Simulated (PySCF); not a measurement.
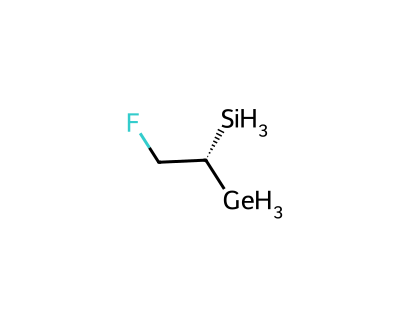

2D structure.

Write the SMILES.

FC[C@H]([SiH3])[GeH3]

What is the molecular formula?

C2H9FGeSi.

An optimisation with GFN2-xTB gave a structure of which point group?

C1.

The parts below concern this one geometry. Atoms keep their numbers from picture to picture. The computed structure is the end point of a GFN2-xTB optimisation. No frequency run is at hand to confirm it as a minimum.

Shape

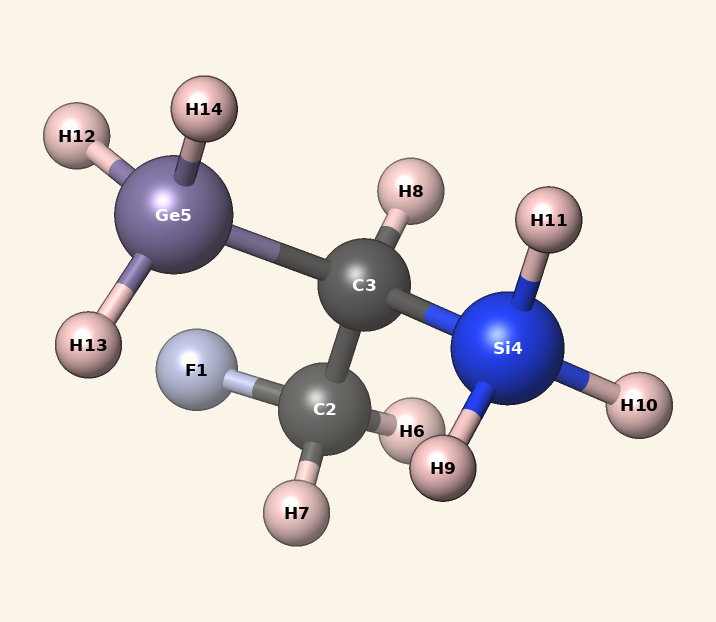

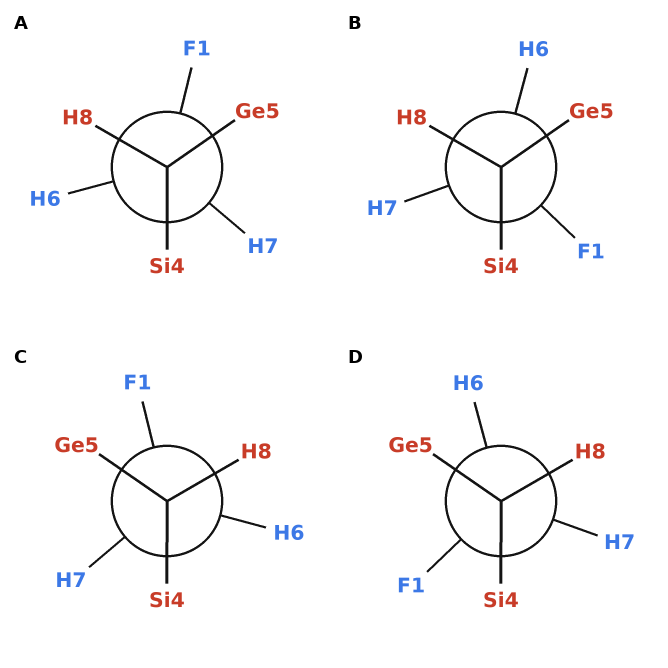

Depth is shown by fading: the farther an atom, the more it takes the colour of the background. Bonds that would overlap in a projection are set slightly apart. No frequency run is at hand to confirm it as a minimum.

Which Newman projection shows the view along C3–C2, with C3 in front?

C. The torsion angle Ge5–C3–C2–F1 is 42°, synclinal (gauche).

Quadrupole coupling

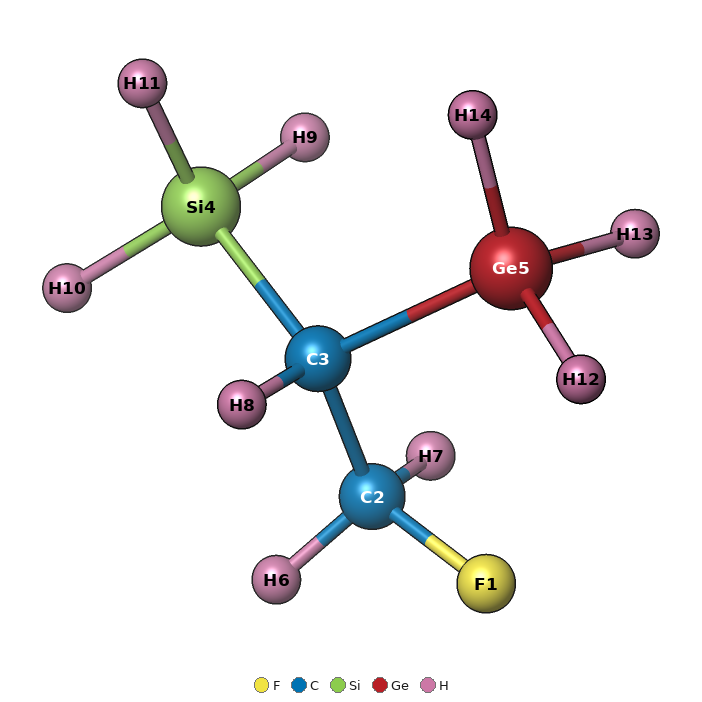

No frequency run is at hand to confirm it as a minimum. Electric field gradients from the ground-state density, PBE0/pcSseg-1 (PySCF 2.14.0), non-relativistic apart from any core potentials.

Give the largest field-gradient component, the quadrupole coupling constant and the asymmetry for 73Ge at Ge5 (Q = −196 mb), 2H at H6 (Q = 2.86 mb), 2H at H7 (Q = 2.86 mb).

```tsv
atom	V_zz (a.u.)	e²qQ/h (MHz)	η
Ge5	0.550	−25.3	0.30
H6	0.291	0.195	0.07
H7	0.288	0.193	0.07
```

Electronic properties

No frequency run is at hand to confirm it as a minimum. Level of theory: PBE0/pcSseg-1, gas phase (PySCF 2.14.0).

What is the dipole moment?

1.55 D.

Give the LUMO energy (Kohn–Sham orbital) at this level.

0.46 eV.

Give the HOMO energy (Kohn–Sham orbital) at this level.

−8.63 eV.

Bond orders

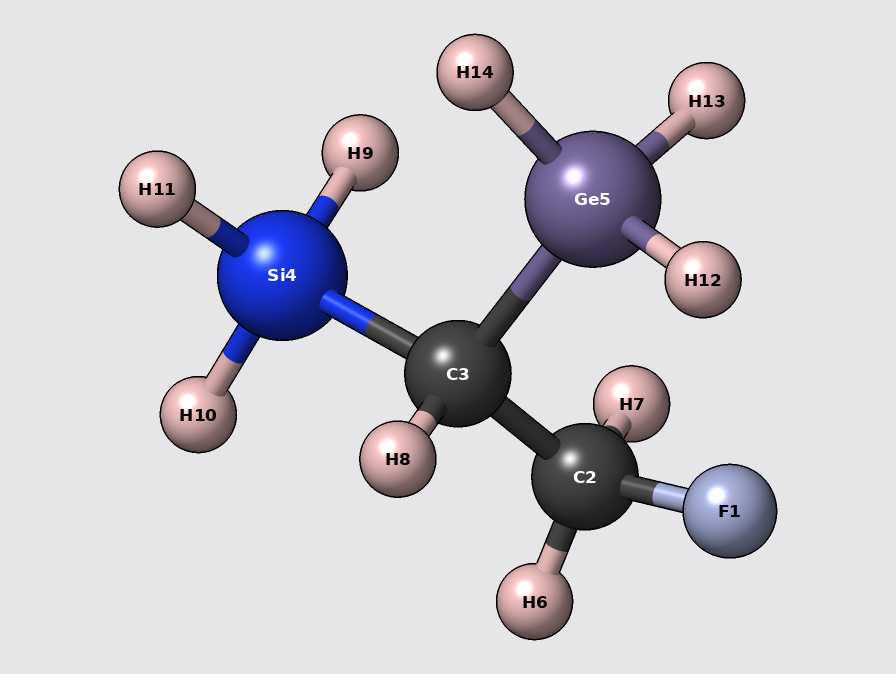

Every bond is drawn as one stick. No frequency run is at hand to confirm it as a minimum. Method: PBE0/pcSseg-1 (PySCF 2.14.0).

List the Mayer bond orders of F1–C2, C2–C3, C2–H6, C2–H7, C3–Si4, C3–Ge5, C3–H8, Si4–H9, Si4–H10, Si4–H11, Ge5–H12, Ge5–H13, Ge5–H14.

```csv
bond,Mayer order,length (Å)
F1–C2,0.86,1.386
C2–C3,1.01,1.510
C2–H6,0.95,1.094
C2–H7,0.95,1.094
C3–Si4,0.88,1.900
C3–Ge5,0.87,1.985
C3–H8,0.92,1.093
Si4–H9,0.95,1.465
Si4–H10,0.94,1.466
Si4–H11,0.95,1.463
Ge5–H12,0.96,1.493
Ge5–H13,0.96,1.496
Ge5–H14,0.95,1.499
```

The geometry is semi-empirical. Around Ge, Si such bond lengths and angles can be off by a tenth of an ångström or more and by several degrees, and values that hang on the shape move with them.

Time and hardware: the PBE0/pcSseg-1 NMR shielding run behind this (14 atoms in its input) took 28 s (wall time) on one thread (processor not recorded).
